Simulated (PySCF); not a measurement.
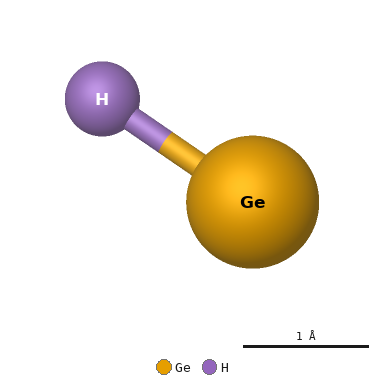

A diatomic species, drawn at its MP2/STO-3G (UHF) bond length. State: neutral, doublet. Singly occupied orbitals: π↑. Program: PySCF 2.14.0; non-relativistic.

Give the equilibrium distance, the harmonic wavenumber and the dissociation energy to ground-configuration atoms with CCSD(T)/STO-3G (UHF); MP2/STO-3G (UHF); r2SCAN/STO-3G (UKS).

The species is GeH.

```
               level  r_e (Å)  ω_e (cm⁻¹)  D_e (eV)
CCSD(T)/STO-3G (UHF)    1.492        2043      3.84
    MP2/STO-3G (UHF)    1.475        2139      3.68
 r2SCAN/STO-3G (UKS)    1.410        2004      5.00
```
